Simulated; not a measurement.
# Run report: KLuS$_{2}$, single-point calculation

System: KLuS$_{2}$ (R-3m, 4 atoms in the cell).
Method: DFT, r2SCAN, plane waves, PAW, no spin polarisation.

The structure was built on a prototype by a generator; it need not be a known phase.

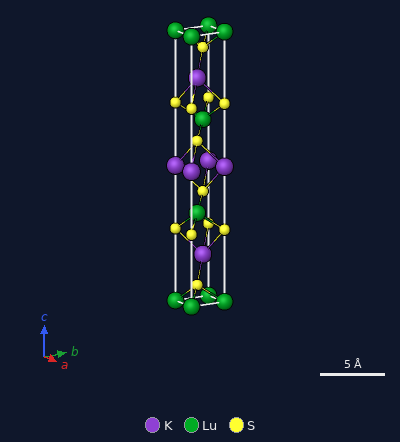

Fig. 1: The structure (ball-and-stick view of the cell 3 times as large as that of the calculation, set on its symmetry axes, seen slightly off an axis). An atom can appear more than once, as a periodic image. Near neighbours in the periodic cell (some may lie outside the picture): K has 6 S at 3.15 Å; Lu has 6 S at 2.71 Å; S has 3 K at 3.15 Å and 3 Lu at 2.71 Å.

## Input file
```yaml
crystal:
  lattice:
    - [1.985652702868, 1.146417122518, 7.208677032]
    - [-1.985652702868, 1.146417122518, 7.208677032]
    - [0.0, -2.292834245036, 7.208677032]
  atoms:
    - { symbol: K, position: [0.5, 0.5, 0.5] }
    - { symbol: Lu, position: [0.0, 0.0, 0.0] }
    - { symbol: S, position: [0.2667, 0.2667, 0.2667] }
    - { symbol: S, position: [0.7333, 0.7333, 0.7333] }
basis:
  ecutwfc: 500
  ecutrho_ratio: 12
kpoints:
  mp_grid: { grid: [7, 7, 7] }
hamiltonian:
  xc: r2scan
scf:
  occupations: { method: gaussian, width: 0.05 }
output:
  forces: true
  stress: true
```

Command:
```bash
dft run input.yaml --threads 4 --pin off --max-ram 9216MiB --backend cpu --events-out ev --progress --plain --runs-dir out
```

## What the program printed
```
basis.fft_grid_basis auto: the FFT boxes are laid along the combinations [[1, 0, -1], [0, 1, -1], [0, 0, 1]] of the cell's own vectors, 3.971, 3.971 and 7.565 Å long. The dense box has 54×54×96 points. Along the cell's own vectors, as sized, it would have 96×96×96, 3.16 times as many. Of the 12 symmetry operations that the crystal satisfies within crystal.symmetry.tolerance (time reversal apart; of a slab, those that keep its plane) the dense box along the cell's own vectors carries 12, and the one as laid loses 8 of those. basis.fft_grid_basis: typed keeps the cell's own vectors: state it where this run's energies or levels are differenced outside the engine with another run's, or held beside a run that keeps those vectors.
Engine: dft, x86_64-unknown-linux-gnu
Pseudopotentials: kind: paw
Pseudopotential: K, paw, valence charge 9, recommended cutoff 500 eV (meta_gga), K.paw
Pseudopotential: Lu, paw, valence charge 25, recommended cutoff 500 eV (meta_gga), Lu.paw
Pseudopotential: S, paw, valence charge 6, recommended cutoff 500 eV (meta_gga), S.paw
Functional definition: r2SCAN
  parameter k0 = 0.174
  parameter k1 = 0.065
  parameter a1 = 4.9479
  exchange = r2scan_x(k0 = k0, k1 = k1, a1 = a1)
  correlation = r2scan_c
Crystal: 4 atoms, lattice volume = 98.458 Å³
Basis set: ecut = 500 eV, 2499 PW (Γ), FFT grids on a1−a3, a2−a3, a3, exchange–correlation on 216×216×384 points (64 copies of the dense FFT grid, shifted against one another)
Bands: 27, of which v1, the nominal top of the filled ones, is band 23 counted from 1 (22 counted from 0)
Symmetry: 12 space group operations
Space group: R-3m (ITA 166), of the structure as read, at distance tolerance 4.6e-5 Å
k-points: 44 of 343
Non-local potential: K, projectors of the file, l = 0: 3, l = 1: 2, l = 2: 2
Non-local potential: Lu, projectors of the file, l = 0: 3, l = 1: 2, l = 2: 2, l = 3: 3
Non-local potential: S, projectors of the file, l = 0: 2, l = 1: 2, l = 2: 2
PAW form: soft (Blöchl's): semilocal exchange-correlation on the pseudo side does not see the compensation charge
PAW frozen core: K, regenerated for the run's functional (the file was generated under x = pbe(κ = 0.804, μ = 0.2195149727645171), c = pbe(β = 0.06672455060314922))
PAW frozen core: Lu, regenerated for the run's functional (the file was generated under x = pbe(κ = 0.804, μ = 0.2195149727645171), c = pbe(β = 0.06672455060314922))
PAW frozen core: S, regenerated for the run's functional (the file was generated under x = pbe(κ = 0.804, μ = 0.2195149727645171), c = pbe(β = 0.06672455060314922))
PAW one-centre angular grid: K, 302 points (default); XC on 160 Gauss nodes
PAW one-centre angular grid: Lu, 974 points (default); XC on 160 Gauss nodes
PAW one-centre angular grid: S, 302 points (default); XC on 160 Gauss nodes
Initial density: superposition of atomic densities (neutral atoms: chi_scale 0, normalization atom), corrected by the library's trained network
Initial wavefunctions: pseudopotential atomic-orbital guess
Functional: x = r2scan, c = r2scan; τ floored in thin density (d = 2e-4 eV/Å³)
SCF iter   1: F=—  HF=-18106.361408 eV  |F-HF|=—  |Δ(HF+E_count)|=         —  Δρ=6.18e-3  dr2=2.25e-2  dr2_τ=2.56e-2  ethr=1.77e-3  ⟨swp⟩=6.1  Hψ=5032  notcnv=0
preconditioner: auto → Resta (q_TF=auto, 2.403 Å⁻¹)  ε∞=5.5  [insulator: Δε(μ)=2.776 eV  Ē_g=10.634 eV  σ=0.050 eV  W_gap=1.00  n_scr=28 (ndim 8)  ℏωp=22.5 eV  f_vac=0.062  D(μ)=0.00/eV (n_scr^D=0)  ε∞_Penn≈5.5]
SCF iter   2: F=—  HF=-18106.390154 eV  |F-HF|=—  |Δ(HF+E_count)|=   2.87e-2  Δρ=4.28e-3  dr2=1.26e-2  dr2_τ=2.91e-3  ethr=4.90e-5  ⟨swp⟩=3.1  Hψ=3271  notcnv=0
SCF iter   3: F=—  HF=-18106.380003 eV  |F-HF|=—  |Δ(HF+E_count)|=   1.02e-2  Δρ=2.40e-3  dr2=3.66e-3  dr2_τ=1.59e-4  ethr=2.73e-5  ⟨swp⟩=2.0  Hψ=2372  notcnv=0
SCF iter   4: F=—  HF=-18106.380058 eV  |F-HF|=—  |Δ(HF+E_count)|=   5.51e-5  Δρ=3.81e-4  dr2=1.57e-4  dr2_τ=2.82e-5  ethr=7.96e-6  ⟨swp⟩=2.0  Hψ=2552  notcnv=0
SCF iter   5: F=—  HF=-18106.380069 eV  |F-HF|=—  |Δ(HF+E_count)|=   1.17e-5  Δρ=1.44e-4  dr2=1.67e-5  dr2_τ=8.39e-7  ethr=3.42e-7  ⟨swp⟩=2.0  Hψ=1725  notcnv=0
SCF iter   6: F=—  HF=-18106.379925 eV  |F-HF|=—  |Δ(HF+E_count)|=   1.44e-4  Δρ=2.07e-5  dr2=2.97e-7  dr2_τ=2.39e-8  ethr=3.64e-8  ⟨swp⟩=2.0  Hψ=2200  notcnv=0
SCF iter   7: F=-18106.379925 eV  HF=-18106.379925 eV  |F-HF|=3.21e-9  |Δ(HF+E_count)|=   1.77e-7  Δρ=2.87e-6  dr2=1.43e-8  dr2_τ=1.62e-9  ethr=2.17e-10  ⟨swp⟩=5.0  Hψ=4825  notcnv=0
SCF 1 converged in 7 iterations: F = -18106.379925 eV  dr2 = 1.43e-8
  greatest PAW one-centre occupation: 0.996 electrons in one spin orbital (limit 2), on the Lu atom at site 1 (counted from 0), in its partial waves of l = 0
```

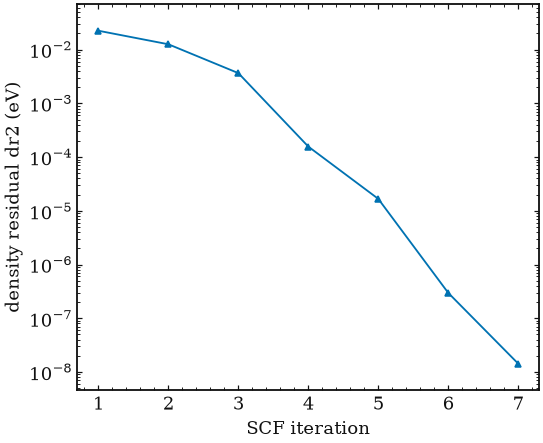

Fig. 2: Convergence of the self-consistent field: density residual dr2 against the SCF iteration. The residual falls at every step.

```
SCF converged after 7 iterations
Free energy (F): -18106.379925 eV
Harris-Foulkes:  -18106.379925 eV  (|F-HF|=3.21e-9)
Internal energy: -18106.379925 eV  (E = F + TS)
E sigma→0 (E₀):  -18106.379925 eV
Fermi energy:    8.136378 eV
--- Per-component energies (eV) ---
  E_band       = -216.582195
  E_kinetic    = 888.613141
  E_local      = -9519.287985  (includes V_loc(G=0)·N_el)
  E_nonlocal   = 638.409048
  E_hartree    = 4040.928797
  E_xc         = -534.876026
  E_vxc        = -670.926338  (∫ρ·V_xc dr)
  E_paw        = -9389.828717  (= ΣΔE_a)
  E_vpaw       = 329.007460  (= ΣTr[D̂ρ^β])
  E_aug_tail   = 0.000000  (compensation charges beyond the density's cutoff)
  E_vtau       = 35.736764  (kinetic-family band-sum trace: ∫τ·v_τ [+ j·A + Jᵃ·Aᵃ] dr)
  E_ewald      = -4230.599988
  E_core_change = 0.261804  (= ΣΔE_core)
  E_smearing   = -0.000000  (= −TS)
  E_closure    = 0.000000  (closes the sum)
  Σ components = -18106.379925   (vs F -18106.379925, Δ=0.00e0)
--- Forces (eV/Å), atoms counted from 1 ---
  atom   1  K      0.00000000     0.00000000    -0.00000000
  atom   2  Lu     0.00000000     0.00000000     0.00000000
  atom   3  S      0.00000000    -0.00000000     0.00058276
  atom   4  S      0.00000000     0.00000000    -0.00058276
  max |Σ_I F_I| component: 1.08e-19 eV/Å
--- Stress (GPa, compression-positive) ---
       -0.301574       0.000000       0.000000
        0.000000      -0.301574      -0.000000
        0.000000      -0.000000       0.835314
  P = ⅓ Tr σ = 0.0774 GPa (0.774 kbar)
```

## Summary

```tsv
quantity	value
outcome	converged
space group (tolerance 0.01 Å)	R-3m (166)
electrons treated	46
free energy	−18106.3799 eV
Fermi energy	8.136 eV
pressure	0.08 GPa
largest force (length of the vector)	0.001 eV/Å
hardware	4 threads of Intel Xeon @ 2.50GHz (Skylake/Cascade Lake), 12 GiB of memory available, shared host
wall time	10 s (CPU time 38 s)
peak memory	1.9 GiB
```

## Notes

Settings chosen away from the usual ones: basis.ecutrho_ratio = 12, kpoints.mp_grid.grid = [7, 7, 7]. These settings are looser than, or depart from, a standard set-up, so the numbers are not reference values for this system.
